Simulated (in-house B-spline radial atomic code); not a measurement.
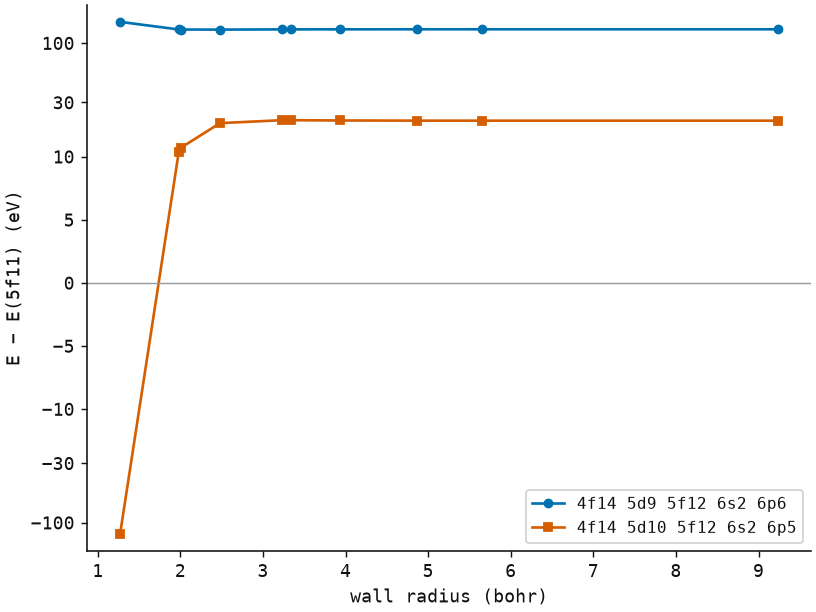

System: the fermium ion Fm³⁺, configuration [Rn] 5f11 (open shells shared over both j by 2j + 1). It is put inside a hard spherical wall of varying radius. The calculation used an in-house B-spline radial code at this level: Dirac-Coulomb LDA (Slater, VWN5), spherical fractional occupations, Fermi nucleus, hard spherical wall, basis-set limit. The plot shows the energy of other fillings against the starting one at the same radius, on a scale that is linear within ±10 eV and logarithmic beyond.

> Does confinement change the order of these fillings?

Against 5f11: 4f14 5d9 5f12 6s2 6p6 lies 132.3 eV above it at 9.24 bohr and never crosses it, ending at 153.9 eV at 1.27 bohr; 4f14 5d10 5f12 6s2 6p5 lies 20.7 eV above it at 9.24 bohr and crosses it between 1.98 and 1.27 bohr, ending at −126.4 eV at 1.27 bohr. At the tightest wall the lowest of the fillings run is 4f14 5d10 5f12 6s2 6p5; others weren't tried.

Run times: 30 timed runs behind this needed 0.88 to 1.6 s of wall time each (median 1 s), on one thread (processor not recorded).
